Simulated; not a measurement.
# GaAs/InP: short-period superlattices, part 3 of 7

Aim: gap, minibands and decay constants of GaAs/InP superlattices of several periods. The crystals are GaAs zinc blende(001) and InP zinc blende(001), on a common net of side 4.066 Å (+0.0 % and -3.5 % against typed lattice constants near PBE's). Layer spacings come from each crystal relaxed along the normal on that net, and the joins take bond lengths estimated from both crystals. The stacks are then relaxed. The first steps treat the bulk crystals alone. r2SCAN has lattice constants of its own, so the true strain differs.

r2SCAN DFT, plane waves, PAW files (the session's first sound run).

So far, gap on the k-mesh (eV): step 3 (band edges, strain 0, crystal GaAs zinc blende(001)) 0.724; step 5 (the bulk crystal and its band edges, strain -0.0352, crystal InP zinc …) 1.07.

## 7. Band edges of the superlattice, atomic layers of each crystal 2×2, k-mesh 6×6×4

The band edges of this cell are searched, off the mesh as well. The next step's energy window follows from its gap.

Contents of input.yaml:

```yaml
crystal:
  lattice:
    - [4.0658639918, 0.0, 0.0]
    - [0.0, 4.0658639918, 0.0]
    - [0.0, 0.0, 5.7965932764]
  atoms:
    - { symbol: As, position: [0.5, 0.0, -0.007620774] }
    - { symbol: Ga, position: [0.5, 0.5, 0.2295330226] }
    - { symbol: P, position: [0.0, 0.5, 0.4510839105] }
    - { symbol: In, position: [0.0, 0.0, 0.7132658275] }
kpoints:
  mp_grid: { grid: [6, 6, 4] }
  band_path: { path: [VBM, CBM], npoints: 24 }
scf:
  occupations: { method: fixed }
  max_iter: 120
hamiltonian:
  xc: r2scan
output:
  eigenvalues: true
  write_potential: true
  write_density: true
  volumetric_format: npy
  elf: true
```

Command:

```sh
> dft run input.yaml --threads 8 --pin off --max-ram 20480MiB --backend cpu --events-out ev --progress --plain --runs-dir out
```

Numbers of over 12 decimals in the logs are rounded to 6 here.

Log:

```text
[...]
Crystal: 4 atoms, lattice volume = 95.825 Å³
Basis set: ecut = 500 eV, 2461 PW (Γ), exchange–correlation on 120×120×180 points (64 copies of the dense FFT grid, shifted against one another)
Bands: 28, of which v1, the nominal top of the filled ones, is band 23 counted from 1 (22 counted from 0)
Symmetry: 4 space group operations
[...]
k-points: 48 of 144 (time reversal used)
[...]
SCF iter   1: F=—  HF=-15027.420167 eV  |F-HF|=—  |Δ(HF+E_count)|=         —  Δρ=7.54e-3  dr2=3.46e-2  dr2_τ=1.56e-2  ethr=1.77e-3  ⟨swp⟩=5.2  Hψ=5216  notcnv=0  defer=133
[...]
SCF iter   7: F=-15027.434965 eV  HF=-15027.434965 eV  |F-HF|=3.90e-8  |Δ(HF+E_count)|=   9.52e-7  Δρ=7.86e-6  dr2=7.78e-8  dr2_τ=2.80e-9  ethr=2.17e-10  ⟨swp⟩=8.1  Hψ=7146  notcnv=0
SCF 1 converged in 7 iterations: F = -15027.434965 eV  dr2 = 7.78e-8
[...]
SCF converged after 7 iterations
Free energy (F): -15027.434965 eV
[...]
Internal energy: -15027.434965 eV  (E = F + TS)
E sigma→0 (E₀):  -15027.434965 eV
Fermi energy:    7.436552 eV
[...]
--- Band table (eV; the first three rows and the last of 48) ---
  k-point 0: bands = [... 19 lower, 4.7262, 7.1804, 7.3374, 7.4366, 8.2400, 9.2830, 9.5937, 11.5434, ... 1 higher]
  k-point 1: bands = [... 19 lower, 4.9719, 5.5613, 6.7617, 6.8921, 9.2034, 9.5561, 10.3504, 11.1351, ... 1 higher]
  k-point 2: bands = [... 19 lower, 5.1548, 5.4738, 5.9973, 6.2974, 9.4797, 9.8610, 10.8330, 11.3070, ... 1 higher]
  k-point 47: bands = [... 19 lower, 3.9459, 4.0328, 4.1063, 4.1370, 12.0707, 12.1004, 12.1533, 12.2044, ... 1 higher]
```

Wall time 12 s (8 threads of Arm Neoverse V2, shared host); peak memory 0.69 GiB.

Numbers from this step:

- gap on the k-mesh: 0.8034 eV
- gap on path: 0.8034 eV, by band count; negative where bands overlap

Levels at VBM (eV): -6.54, -2.82, -2.71, -0.26, -0.10, 0.00, 0.80, 1.85, 2.16, 4.11, 4.17.

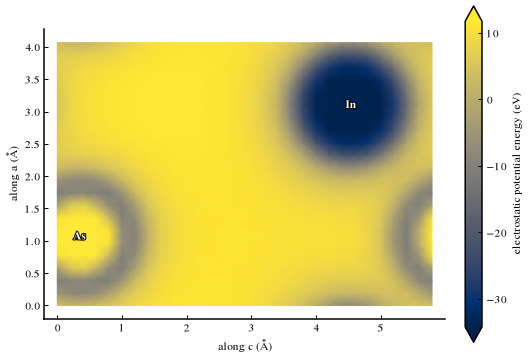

Electrostatic potential energy in the ca plane at fractional y = 0.000, with atoms of As and In within 0.2 Å of it. With pseudopotentials it is smooth inside the atoms' cores, unlike the true potential. The map starts off the cell's origin, so that atoms lie inside it.

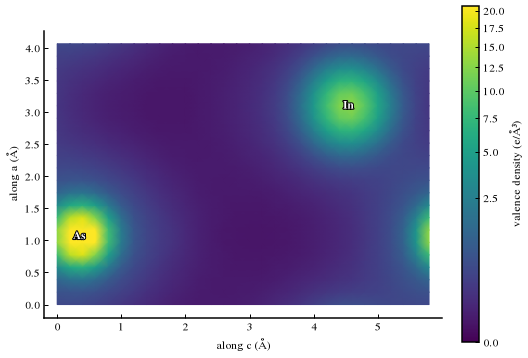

Valence density in the ca plane at fractional y = 0.000, with atoms of As and In within 0.2 Å of it. It is the smooth field of the valence electrons, not physical close to the nuclei. The map starts off the cell's origin, so that atoms lie inside it. The colour scale is stretched toward low values.

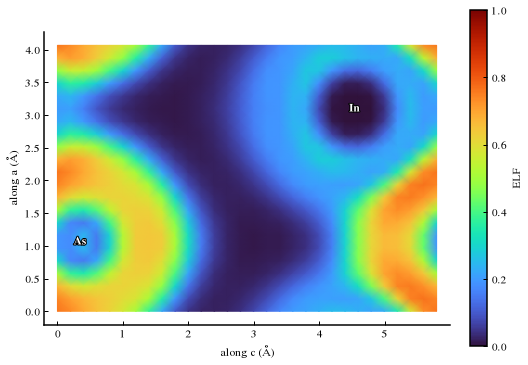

ELF in the ca plane at fractional y = 0.000, with atoms of As and In within 0.2 Å of it. It is the smooth field of the valence electrons, not physical close to the nuclei. The map starts off the cell's origin, so that atoms lie inside it.

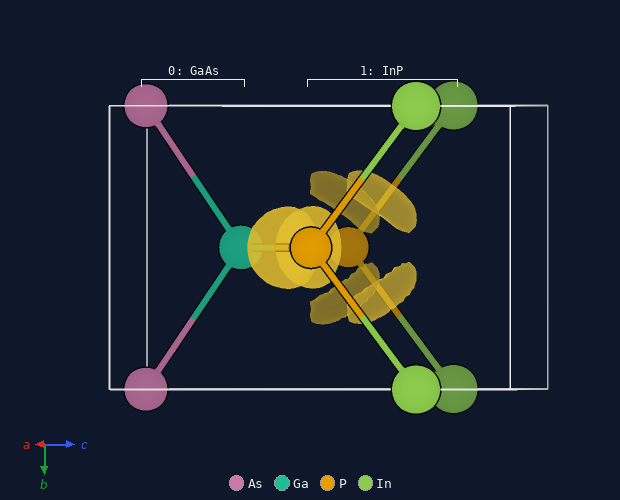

Surface of ELF = 0.83.

The searched edges give 0.803 eV, as on the mesh.

## 8. Minibands and complex bands along the stacking, atomic layers of each crystal 2×2, k-mesh 6×6×4

This step: r2SCAN DFT, plane waves, PAW files; complex bands by layer matching along the plane's normal.

The whole cell is now the period, so open channels are minibands and Im kz is the decay through the stack.

input.yaml, the sections that differ from step 7:

```yaml
kpoints:
  mp_grid: { grid: [6, 6, 4] }
output:
  eigenvalues: true
  transmission:
    leads: [[0, 0]]
    kpoints: [[0.0, 0.0], [0.5, 0.0]]
    e_range: [-1.5, 2.3]
    de: 0.05
# crystal, scf, hamiltonian: as in step 7
```

Log:

```text
[...]
Crystal: 4 atoms, lattice volume = 95.825 Å³
Basis set: ecut = 500 eV, 2461 PW (Γ), exchange–correlation on 120×120×180 points (64 copies of the dense FFT grid, shifted against one another)
Bands: 28, of which v1, the nominal top of the filled ones, is band 23 counted from 1 (22 counted from 0)
Symmetry: 4 space group operations
[...]
k-points: 48 of 144 (time reversal used)
[...]
SCF iter   1: F=—  HF=-15027.420167 eV  |F-HF|=—  |Δ(HF+E_count)|=         —  Δρ=7.54e-3  dr2=3.46e-2  dr2_τ=1.56e-2  ethr=1.77e-3  ⟨swp⟩=5.2  Hψ=5216  notcnv=0  defer=133
[...]
SCF iter   7: F=-15027.434965 eV  HF=-15027.434965 eV  |F-HF|=3.90e-8  |Δ(HF+E_count)|=   9.52e-7  Δρ=7.86e-6  dr2=7.78e-8  dr2_τ=2.80e-9  ethr=2.17e-10  ⟨swp⟩=8.1  Hψ=7146  notcnv=0
SCF 1 converged in 7 iterations: F = -15027.434965 eV  dr2 = 7.78e-8
[...]
transmission: 8 of 16 steps passed
transmission: 16 of 16 steps passed
SCF converged after 7 iterations
Free energy (F): -15027.434965 eV
[...]
Internal energy: -15027.434965 eV  (E = F + TS)
E sigma→0 (E₀):  -15027.434965 eV
Fermi energy:    7.436552 eV
[...]
--- Band table (eV; the first three rows and the last of 48) ---
  k-point 0: bands = [... 19 lower, 4.7262, 7.1804, 7.3374, 7.4366, 8.2400, 9.2830, 9.5937, 11.5434, ... 1 higher]
  k-point 1: bands = [... 19 lower, 4.9719, 5.5613, 6.7617, 6.8921, 9.2034, 9.5561, 10.3504, 11.1351, ... 1 higher]
  k-point 2: bands = [... 19 lower, 5.1548, 5.4738, 5.9973, 6.2974, 9.4797, 9.8610, 10.8330, 11.3070, ... 1 higher]
  k-point 47: bands = [... 19 lower, 3.9459, 4.0328, 4.1063, 4.1370, 12.0707, 12.1004, 12.1533, 12.2044, ... 1 higher]
--- Transmission ---
  basis      : 177 plane waves across, 8 finite elements along
  points     : 2, as listed
  energies   : 77 from -1.500000 to 2.300000 eV about the Fermi level, 0.050000 eV apart; the leads are filled to 0.401722 eV, and channels, transmission and decay are at 0.400000 eV
  crystal 0  : In1As1Ga1P1, at the sites [0, 0], period 5.7966 Å: whole cells are its period
    offset         : up to 0.0000 Å between an atom of the period and one for which it stands
    channels       : 0.000000e0 a spin
    conductance    : none, the energies end too early or step too widely for 300 K: set another output.transmission.e_range or a lower de, or, where they end at an eighth of basis.ecutwfc, a higher one
    slowest decay  : 0.0690 /Å at (0.0000, 0.0000)
```

Wall time 8.8 s (8 threads); peak memory 1.2 GiB; 65 s of CPU time.

This step gave:

* decay constant at the filling level, zone centre: 0.069 Å⁻¹
* decay constant at the filling level, slowest listed point: 0.069 Å⁻¹

Lower lead, k parallel (0, 0); values up to 1.5 1/Å, a degenerate pair printed once or twice; energies at which all values exceed this have no row. Table of Im kz of the slowest decaying states by energy, zero at the highest filled level on the SCF mesh:

```csv
energy (eV),decay 1 (Å⁻¹),decay 2 (Å⁻¹),decay 3 (Å⁻¹),decay 4 (Å⁻¹)
-1.500,0.0481,0.149,0.895,-
-1.000,0.823,1.48,1.48,-
-0.500,0.746,1.44,1.44,-
0.000,0.0032,0.0601,0.0987,0.661
0.500,0.0645,0.206,0.220,0.565
1.000,0.262,0.270,0.447,1.34
1.500,0.279,0.286,0.292,1.30
2.000,0.0912,0.290,0.296,1.27
```

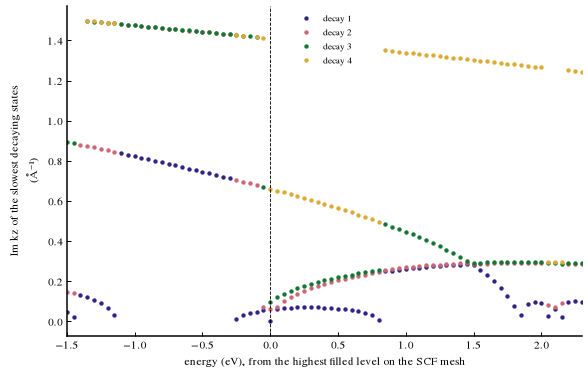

Im kz of the slowest decaying states, plotted against energy.

Lower lead, k parallel (0, 0). The Re kz of states that move upwards by energy, zero at the highest filled level on the SCF mesh:

```csv
energy (eV),channel 1 (Å⁻¹),channel 2 (Å⁻¹),channel 3 (Å⁻¹)
-1.5000,-0.220,-,-
-1.2500,-0.440,-0.186,-
-1.0000,-0.429,-0.364,-0.151
-0.7500,-0.337,-0.293,-0.115
-0.5000,-0.257,-0.218,-0.0739
-0.2500,-0.171,-0.128,-
0.0000,-,-,-
0.2500,-,-,-
0.5000,-,-,-
0.7500,-,-,-
1.0000,0.0691,-,-
1.2500,0.117,-,-
1.5000,0.167,-,-
1.7500,0.258,-,-
2.0000,0.236,0.469,-
2.2500,0.0844,0.312,-
```

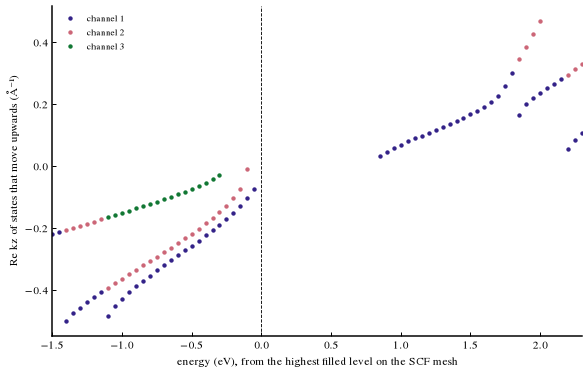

Re kz of states that move upwards, plotted against energy.

Lower lead, k parallel (0.5, 0); values up to 1.5 1/Å, a degenerate pair printed once or twice; energies at which all values exceed this have no row. The Im kz of the slowest decaying states by energy, zero at the highest filled level on the SCF mesh:

```csv
energy (eV),decay 1 (Å⁻¹),decay 2 (Å⁻¹),decay 3 (Å⁻¹),decay 4 (Å⁻¹)
-1.500,0.467,0.521,1.06,1.23
-1.000,0.0925,0.0955,0.339,0.553
-0.500,0.147,0.158,0.553,0.663
0.000,0.160,0.181,0.610,0.696
0.500,0.144,0.182,0.628,0.700
1.000,0.0806,0.161,0.627,0.689
1.500,0.104,0.613,0.666,0.684
2.000,0.589,0.603,0.633,0.736
```

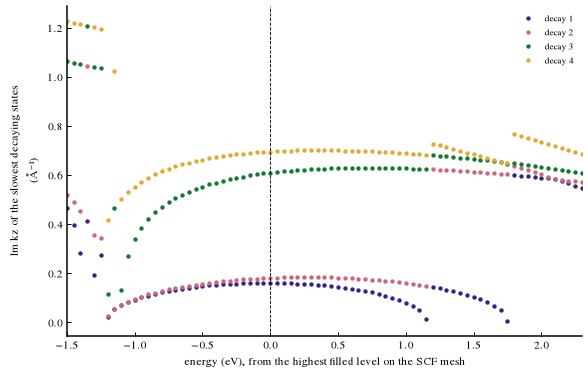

Im kz of the slowest decaying states, plotted against energy.

At the listed wavevectors the last open channel is at -0.05 eV and the next at +0.85 eV on the grid. At +0.40 eV, the grid energy nearest the filling level (the middle of the gap on the SCF mesh), the slowest state at the listed wavevectors decays with κ = 0.069 Å⁻¹, its amplitude falling by e over 14 Å.

## 9. Relaxation, stack GaAs 4 / InP 4, atomic layers of each crystal 4×4

This step: r2SCAN DFT, plane waves, PAW files.

System of this step: GaAs (4) / InP (4). The cell holds 8 atoms: 2 As, 2 Ga, 2 P and 2 In. Cell: a = 4.066 Å, b = 4.066 Å, c = 11.627 Å, α = 90.0°, β = 90.0°, γ = 90.0°. Regions: 0: GaAs, 4 atoms (2 As and 2 Ga); 1: InP, 4 atoms (2 P and 2 In). The structure's axis is c.

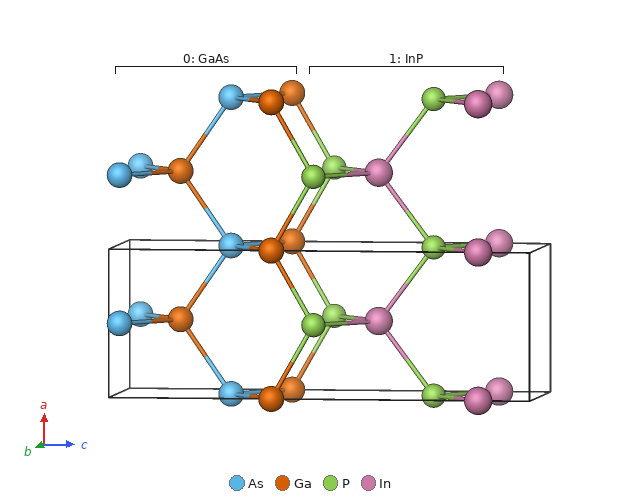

The cell of this step (arsenic blue, gallium orange, phosphorus green, indium pink). 2×1×1 cells are drawn. Some periodic images of atoms are drawn too.

The stack is relaxed at a fixed cell, since the spacings at the joins were only estimated. The total length stays as laid.

Contents of input.yaml:

```yaml
crystal:
  lattice:
    - [4.0658639918, 0.0, 0.0]
    - [0.0, 4.0658639918, 0.0]
    - [0.0, 0.0, 11.6271466205]
  atoms:
    - { symbol: As, position: [0.5, 0.0, 0.0] }
    - { symbol: Ga, position: [0.5, 0.5, 0.1201819324] }
    - { symbol: As, position: [0.0, 0.5, 0.2403638648] }
    - { symbol: Ga, position: [0.0, 0.0, 0.3605457971] }
    - { symbol: P, position: [0.5, 0.0, 0.4605520333] }
    - { symbol: In, position: [0.5, 0.5, 0.5911002901] }
    - { symbol: P, position: [0.0, 0.5, 0.7216485469] }
    - { symbol: In, position: [0.0, 0.0, 0.8521968037] }
kpoints:
  mp_grid: { grid: [6, 6, 2] }
scf:
  occupations: { method: fixed }
  max_iter: 120
hamiltonian:
  xc: r2scan
output:
  eigenvalues: false
  forces: true
relax:
  f_tol: 0.02
  max_steps: 40
```

Log:

```text
[...]
Crystal: 8 atoms, lattice volume = 192.211 Å³
Basis set: ecut = 500 eV, 4931 PW (Γ), exchange–correlation on 120×120×360 points (64 copies of the dense FFT grid, shifted against one another)
Bands: 56, of which v1, the nominal top of the filled ones, is band 46 counted from 1 (45 counted from 0)
Symmetry: 4 space group operations
[...]
k-points: 32 of 72
[...]
SCF iter   1: F=—  HF=-30054.782896 eV  |F-HF|=—  |Δ(HF+E_count)|=         —  Δρ=7.51e-3  dr2=7.29e-2  dr2_τ=3.09e-2  ethr=1.77e-3  ⟨swp⟩=5.2  Hψ=6136  notcnv=0  defer=232
[...]
SCF iter   6: F=-30054.812614 eV  HF=-30054.812613 eV  |F-HF|=1.06e-6  |Δ(HF+E_count)|=   5.66e-6  Δρ=4.37e-5  dr2=4.86e-6  dr2_τ=9.71e-8  ethr=1.09e-8  ⟨swp⟩=5.0  Hψ=6552  notcnv=0
SCF 1 converged in 6 iterations: F = -30054.812614 eV  dr2 = 4.86e-6
[...]
relax step   1: F+E_penalty+E_count = -30054.81261382 eV  Δ(F+E_penalty+E_count) = +0.000e0 eV  max|allowed force component| = 7.780e-1 eV/Å  Δτ_max = 0.0000 Å  (6 SCF iters, dr2 threshold 1.00e-5 eV, accepted)
[...]
SCF iter   6: F=-30054.841407 eV  HF=-30054.841411 eV  |F-HF|=4.19e-6  |Δ(HF+E_count)|=   2.29e-5  Δρ=5.37e-5  dr2=6.54e-6  dr2_τ=1.57e-7  ethr=4.11e-8  ⟨swp⟩=5.0  Hψ=6465  notcnv=0
SCF 2 converged in 6 iterations: F = -30054.841407 eV  dr2 = 6.54e-6
relax step   2: F+E_penalty+E_count = -30054.84140671 eV  Δ(F+E_penalty+E_count) = -2.879e-2 eV  max|allowed force component| = 7.884e-1 eV/Å  Δτ_max = 0.1156 Å  (6 SCF iters, dr2 threshold 3.78e-5 eV, accepted)
SCF iter   1: F=—  HF=-30054.777320 eV  |F-HF|=—  |Δ(HF+E_count)|=         —  Δρ=4.03e-3  dr2=1.78e-2  dr2_τ=1.13e-1  ethr=1.87e-4  ⟨swp⟩=5.5  Hψ=4131  notcnv=0  defer=192
[...]
SCF iter   5: F=-30054.892236 eV  HF=-30054.892233 eV  |F-HF|=3.21e-6  |Δ(HF+E_count)|=   3.82e-5  Δρ=7.30e-5  dr2=9.58e-6  dr2_τ=3.05e-7  ethr=4.22e-8  ⟨swp⟩=3.5  Hψ=7094  notcnv=0
SCF 3 converged in 5 iterations: F = -30054.892236 eV  dr2 = 9.58e-6
relax step   3: F+E_penalty+E_count = -30054.89223613 eV  Δ(F+E_penalty+E_count) = -5.083e-2 eV  max|allowed force component| = 1.327e-1 eV/Å  Δτ_max = 0.0549 Å  (5 SCF iters, dr2 threshold 3.89e-5 eV, accepted)
[...]
relax step   4: F+E_penalty+E_count = -30054.89370293 eV  Δ(F+E_penalty+E_count) = -1.467e-3 eV  max|allowed force component| = 3.922e-2 eV/Å  Δτ_max = 0.0118 Å  (5 SCF iters, dr2 threshold 1.10e-6 eV, accepted)
SCF iter   1: F=—  HF=-30054.893603 eV  |F-HF|=—  |Δ(HF+E_count)|=         —  Δρ=2.20e-4  dr2=4.49e-5  dr2_τ=1.56e-4  ethr=4.75e-7  ⟨swp⟩=3.0  Hψ=3471  notcnv=0  defer=192
[...]
SCF iter   5: F=-30054.893802 eV  HF=-30054.893802 eV  |F-HF|=5.42e-9  |Δ(HF+E_count)|=   7.59e-8  Δρ=3.83e-6  dr2=3.35e-8  dr2_τ=1.02e-9  ethr=1.09e-10  ⟨swp⟩=5.0  Hψ=6457  notcnv=0
SCF 5 converged in 5 iterations: F = -30054.893802 eV  dr2 = 3.35e-8
relax step   5: F+E_penalty+E_count = -30054.89380196 eV  Δ(F+E_penalty+E_count) = -9.903e-5 eV  max|allowed force component| = 6.730e-3 eV/Å  Δτ_max = 0.0031 Å  (5 SCF iters, accepted)
[...]
SCF iter   2: F=-30054.893802 eV  HF=-30054.893802 eV  |F-HF|=5.51e-9  |Δ(HF+E_count)|=   5.73e-9  Δρ=2.28e-6  dr2=1.31e-8  dr2_τ=1.44e-10  ethr=3.64e-11  ⟨swp⟩=4.0  Hψ=4951  notcnv=0
SCF 6 converged in 2 iterations: F = -30054.893802 eV  dr2 = 1.31e-8
SCF converged after 2 iterations
Free energy (F): -30054.893802 eV
[...]
Internal energy: -30054.893802 eV  (E = F + TS)
E sigma→0 (E₀):  -30054.893802 eV
Fermi energy:    7.402958 eV
[...]
--- Forces (eV/Å), atoms counted from 1 ---
  atom   1  As     0.00000000     0.00000000     0.00619278
  atom   2  Ga     0.00000000     0.00000000    -0.00670580
  atom   3  As     0.00000000     0.00000000    -0.00009252
  atom   4  Ga     0.00000000     0.00000000     0.00036851
  atom   5  P      0.00000000     0.00000000    -0.00185277
  atom   6  In     0.00000000     0.00000000    -0.00265965
  atom   7  P      0.00000000     0.00000000    -0.00010675
  atom   8  In     0.00000000     0.00000000     0.00483930
  max |Σ_I F_I| component: 1.69e-5 eV/Å
--- Relaxed structure (5 steps of the walk, 5 accepted, 0 SCFs on fresh bases) ---
  F+E_penalty+E_count = -30054.89380196 eV   max|allowed force component| = 6.730e-3 eV/Å
  atoms:
    - { symbol: As, position: [0.5, 0.0, -0.00349709] }
    - { symbol: Ga, position: [0.5, 0.5, 0.115219] }
    - { symbol: As, position: [0.0, 0.5, 0.235026] }
    - { symbol: Ga, position: [0.0, 0.0, 0.354810] }
    - { symbol: P, position: [0.5, 0.0, 0.465240] }
    - { symbol: In, position: [0.5, 0.5, 0.596456] }
    - { symbol: P, position: [0.0, 0.5, 0.726638] }
    - { symbol: In, position: [0.0, 0.0, 0.856697] }
[...]
```

It took 26 s on 8 threads; peak memory 1.2 GiB.

The steps of the relaxation:

```csv
step,energy less that of the first step (eV),largest force component (eV/Å)
1,0.0000,0.7780
2,-0.0288,0.7884
3,-0.0796,0.1327
4,-0.0811,0.0392
5,-0.0812,0.0067
```

Forces are held to the 4 operations that the run works with; a distortion that breaks them can't arise in this run.

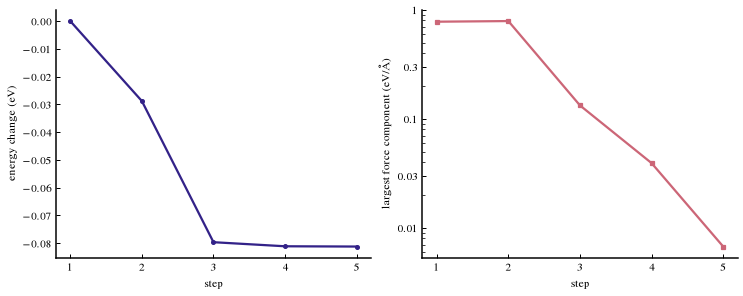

Energy and largest force along the relaxation.

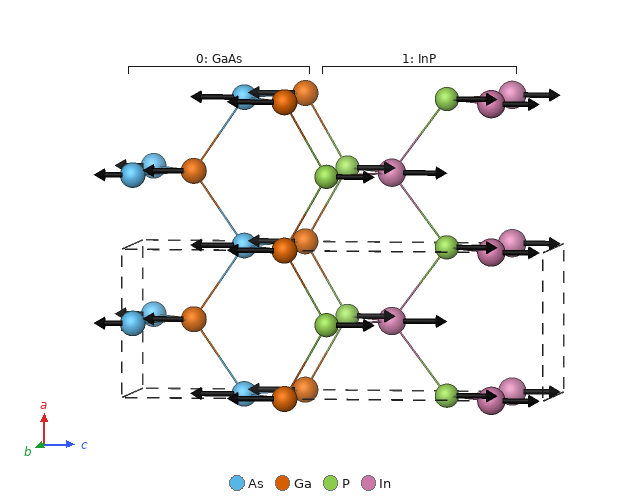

Displacements in the relaxation, exaggerated; the longest in the cell stands for 0.07 Å. 2×1×1 cells are drawn. Some periodic images of atoms are drawn too.

The atoms that moved most (Å):

```csv
atom,dx,dy,dz,length
Ga4,0.000,0.000,-0.067,0.067
In6,0.000,0.000,0.062,0.062
As3,0.000,0.000,-0.062,0.062
P7,0.000,0.000,0.058,0.058
Ga2,0.000,0.000,-0.058,0.058
P5,0.000,0.000,0.055,0.055
In8,0.000,0.000,0.052,0.052
As1,0.000,0.000,-0.041,0.041
```

This step gave:

| Item | Value |
| --- | --- |
| free energy | -30054.8938 eV |
| Fermi energy | 7.403 eV |

The largest force component on a free atom ends at 0.0067 eV/Å.

(Continued in part 4 of 7.)

[Logs are printed without paths, hosts, clocks, repeated set-up lines and the standing remarks that a program may print on its own settings, such as how far it seeks lower states.]

[Hosts, paths, dates, database ids (printed as entryN), source tags and the programs' standing remarks are cut or masked in the printed files.]
